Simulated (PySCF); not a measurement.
## Run report: C₃H₁₀BN, excited-state calculation

System: C₃H₁₀BN, SMILES CC(C)BN.
Method: TDDFT PBE0/def2-SVPD, vertical, gas phase, core orbitals frozen in the response (PySCF 2.14.0).

The geometry comes from this level: GFN2-xTB, MD frame at 1000 fs, 600 K. It belongs to a series of runs on one base structure; here: MD frame at 1000 fs, 600 K.

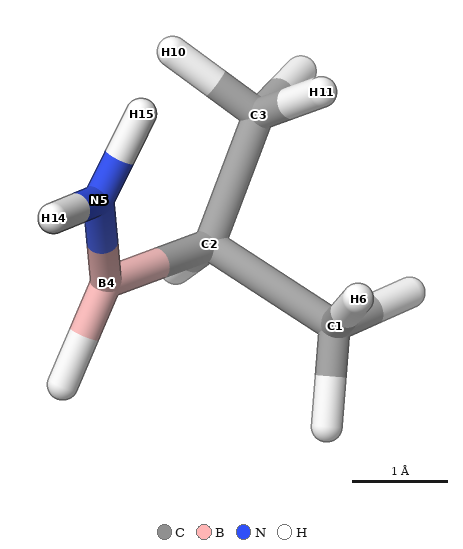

The structure as given in the input (stick view, seen at a tilt; atoms are numbered from 1 in the order of the input). Bond lengths as drawn: B–C 1.62 Å, B–H 1.18 Å, B–N 1.39 Å, C–C 1.46 to 1.63 Å, C–H 1.05 to 1.15 Å and H–N 0.97 to 1.04 Å.

Results in brief

| quantity | value |
| --- | --- |
| outcome | converged |
| total energy | −199.571780 hartree |
| HOMO | −7.48 eV |
| LUMO | 0.39 eV |
| dipole moment | 1.69 D |
| mean polarisability | 61.79 a.u. |
| lowest excitation | 6.31 eV |
| hardware | 1 CPU thread, shared host |
| wall time | 52 s |
| peak memory | 0.75 GiB |

The input
```
{"job": {"kind": "uv", "xc": "PBE0", "basis": "def2-SVPD", "nstates": 5, "ntriplets": 0}, "charge": 0, "multiplicity": 1}
C     -1.109500     0.464100     2.094100
C     -1.009100     0.697600     0.486500
C     -0.139000    -0.408600     0.093800
B     -0.368900     2.180200     0.360400
N      1.011500     2.214500     0.200200
H     -0.132900     0.565800     2.474700
H     -1.735400     1.122500     2.643900
H     -1.429200    -0.584500     2.202700
H     -1.980500     0.647000     0.007300
H      0.302300    -0.113600    -0.900600
H      0.680800    -0.645600     0.735000
H     -0.634100    -1.402600    -0.210400
H     -1.178700     3.015800     0.573200
H      1.552900     3.019500     0.281700
H      1.735000     1.483200     0.082200
```

The first line tells a small driver script what to run in PySCF; the rest is the geometry in Å.

Launched with:
```bash
OMP_NUM_THREADS=1 python <driver script> task.json out
```

Log
```
coarse grid: 11608 points
cycle   1  E = -199.4867231807  dE =  2.601e-01  |g| = 4.649e-01  |ddm| = 5.247e+00
cycle   2  E = -199.4623309328  dE =  2.439e-02  |g| = 5.736e-01  |ddm| = 1.272e+00
cycle   3  E = -199.5455944597  dE = -8.326e-02  |g| = 4.333e-02  |ddm| = 6.739e-01
cycle   4  E = -199.5459891405  dE = -3.947e-04  |g| = 2.067e-02  |ddm| = 9.694e-02
cycle   5  E = -199.5460890468  dE = -9.991e-05  |g| = 6.150e-03  |ddm| = 3.110e-02
cycle   6  E = -199.5460974713  dE = -8.425e-06  |g| = 1.422e-03  |ddm| = 9.979e-03
final grid: 109544 points
cycle   7  E = -199.5717614399  dE = -5.607e-05  |g| = 8.475e-03  |ddm| = 1.461e-01
cycle   8  E = -199.5717523368  dE =  9.103e-06  |g| = 1.045e-02  |ddm| = 2.430e-02
cycle   9  E = -199.5717801055  dE = -2.777e-05  |g| = 5.656e-04  |ddm| = 1.233e-02
cycle  10  E = -199.5717801780  dE = -7.251e-08  |g| = 2.197e-04  |ddm| = 1.544e-03
cycle  11  E = -199.5717801885  dE = -1.056e-08  |g| = 8.093e-05  |ddm| = 3.675e-04
cycle  12  E = -199.5717801900  dE = -1.478e-09  |g| = 1.725e-05  |ddm| = 1.395e-04
cycle  13  E = -199.5717801901  dE = -6.827e-11  |g| = 4.212e-06  |ddm| = 3.057e-05
```

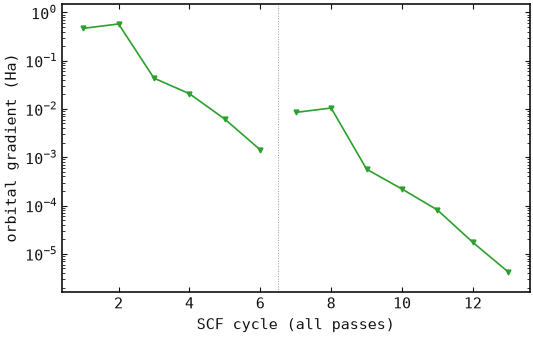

Convergence of the self-consistent field: orbital gradient against the SCF cycle. The dotted line marks the change from a coarse to the final integration grid. The first 6 cycles use a coarse grid, the final grid takes over at cycle 7, and the field converges after 13 cycles in all.

```
converged SCF energy = -199.5717801901

Static polarisability (au): isotropic 61.795, principal 55.193 62.527 67.664

Singlet excitations
state   eV       nm        f      main configurations
  1   6.3132    196.4   0.00927   H->L 0.70, H->L+1 0.26
  2   6.8897    180.0   0.01458   H->L+1 0.72, H->L 0.27
  3   7.5057    165.2   0.03454   H-1->L 0.58, H-1->L+1 0.33
  4   7.6835    161.4   0.03012   H->L+2 0.80, H-1->L+1 0.09
  5   7.7885    159.2   0.10845   H-1->L+1 0.32, H-2->L 0.24, H-1->L 0.18
```

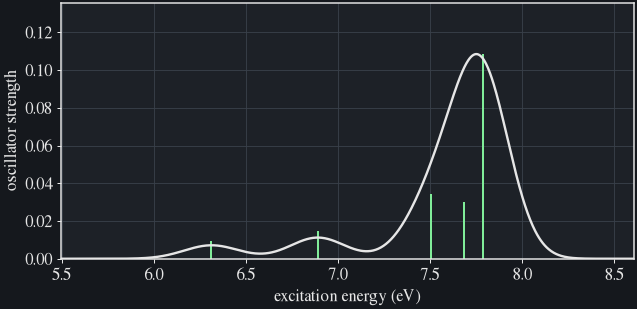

Computed excitations as sticks (degenerate states added up, dark ones marked on the axis), with a Gaussian envelope of 0.35 eV full width at half maximum, scaled to the tallest. Of the 5 states the lowest lies at 6.31 eV (f = 0.009); the strongest line is at 7.79 eV, or 159 nm (f = 0.108).

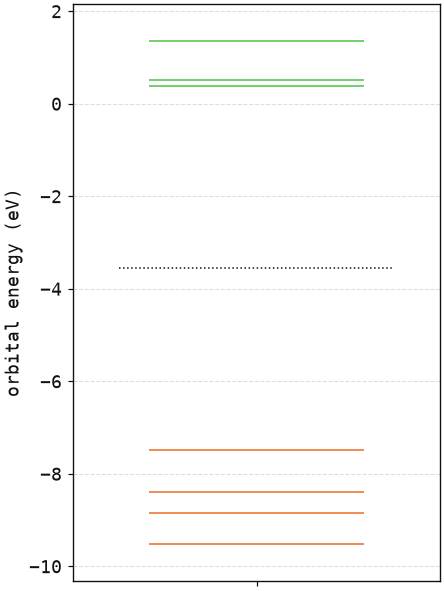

Orbital energies near the frontier; the dotted line parts filled from empty levels, and levels within 0.02 eV of each other stand side by side. Highest filled −7.48 eV, lowest empty 0.39 eV, 7.87 eV apart.

Hardware used: one thread of Intel Xeon at 2.5 GHz. The machine was shared with other jobs.
